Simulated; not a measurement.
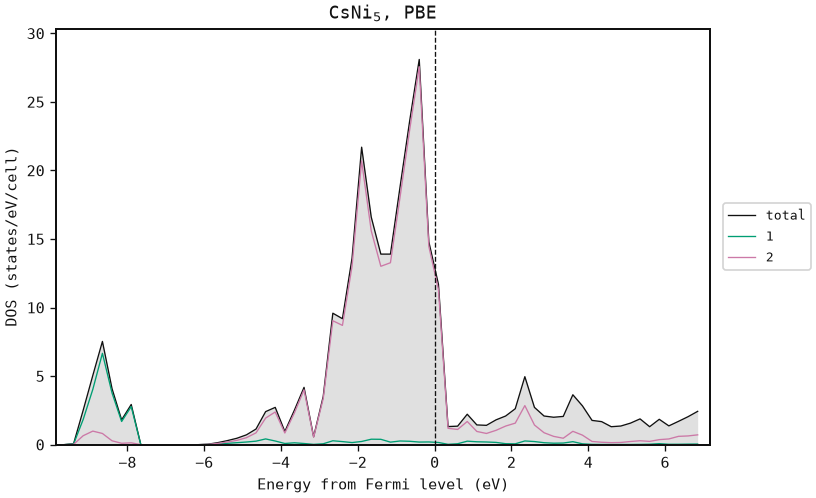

Density of states. Energies are counted from the Fermi level. The partial curves are projected on Löwdin-orthogonalised atomic shells; they sum to less than the total at higher energies, where shells without a projector contribute.

Calculation on CsNi5, space group P1, 6 atoms in the cell, a cell with substituted atoms.

Method: DFT with PBE, PAW plane waves, no spin polarisation, 4×4×4 k mesh, 420 eV cutoff.

Q: The numbered curves are projections. Which is which? The candidates: Cs, Ni.

A: 1 is Cs; 2 is Ni.

Q: Metal or insulator, and how many states lie at the Fermi level?

A: It is a metal. The density of states at the Fermi level isn't well fixed here: it changes fast, and within 0.3 eV it runs from 3.4 to 23 per eV and cell.

The run has no spin polarisation, so a magnetic state may lie lower. The structure was built from a prototype or by substitution, so it need not be a known phase. The atoms aren't at rest in this cell (largest force 0.9 eV/Å), so the relaxed material can differ.

Timing: the run behind this (6 atoms in its input) needed 80 s of wall time on 2 threads (processor not recorded). The program was a development build.
